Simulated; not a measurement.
```yaml
atoms:
  - { symbol: C, position_ang: [0.6334, -1.2268, 0.5539] }
  - { symbol: N, position_ang: [0.4056, 0.2008, 0.5150] }
  - { symbol: Ti, position_ang: [-0.6901, 1.0669, -0.6661] }
  - { symbol: Cl, position_ang: [-2.7032, 0.2235, -0.4225] }
  - { symbol: Cl, position_ang: [0.0359, 0.6010, -2.6858] }
  - { symbol: Cl, position_ang: [-0.5803, 3.1930, -0.1794] }
  - { symbol: H, position_ang: [0.0509, -1.7203, -0.2265] }
  - { symbol: H, position_ang: [1.6882, -1.4629, 0.3813] }
  - { symbol: H, position_ang: [0.3260, -1.6492, 1.5158] }
  - { symbol: H, position_ang: [0.9166, 0.7229, 1.2172] }
```

Geometry: PBE0-D4/def2-TZVP.

Method: RKS PBE0-D4/def2-TZVPP.

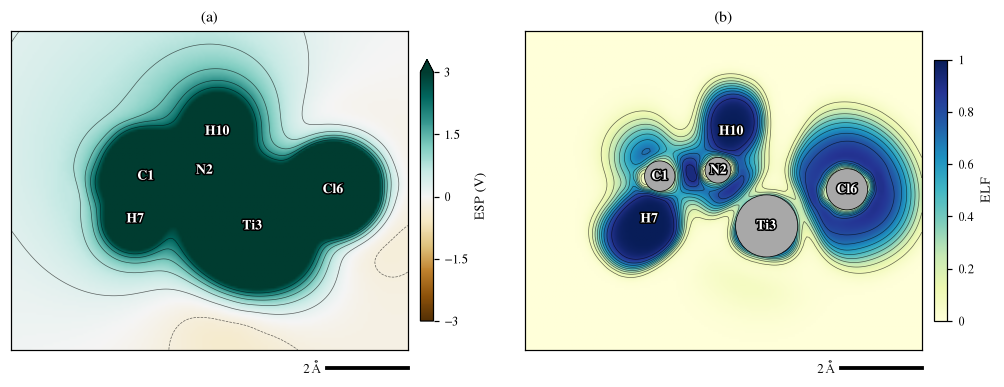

CH$_{4}$Cl$_{3}$NTi (SMILES C[NH][Ti]([Cl])([Cl])[Cl]). (a) molecular electrostatic potential; (b) electron localisation function on the plane of atoms C1, N2 and Ti3. Grey discs cover the atomic cores in the ELF map.

What does the map show?

Answer. The plane passes through C, N, Ti, Cl and H nuclei. C–N (1.45 Å): the ELF peaks at about 0.90 between the atoms: a shared electron pair. Ti–N (1.83 Å): the ELF peaks at about 0.85 in the valence shell of N, 0.6 Å from its nucleus, and is about 0.40 at the midpoint. Ti–Cl (2.18 Å): the ELF peaks at about 0.85 in the valence shell of Cl, 0.8 Å from its nucleus, and is about 0.45 at the midpoint. N–H (1.01 Å): the ELF climbs to about 1 towards the hydrogen, as it does in any bond to H: an ordinary covalent bond to hydrogen. C–H (1.09 Å): the ELF climbs to about 1 towards the hydrogen (an ordinary covalent bond to hydrogen). Outside the dense part of the molecule the potential is most negative (−0.5 V) near Cl4, which lies off the plane.

Timing: the PBE0-D4/def2-TZVPP single point behind this (10 atoms in its input) took 9 s of wall time on 4 threads of Arm Neoverse V2. The command was `dft run in.yaml --threads 4 --pin off --events-out ev --progress --plain --max-ram 11315MiB`. The host was shared with other jobs. The program was a development build.
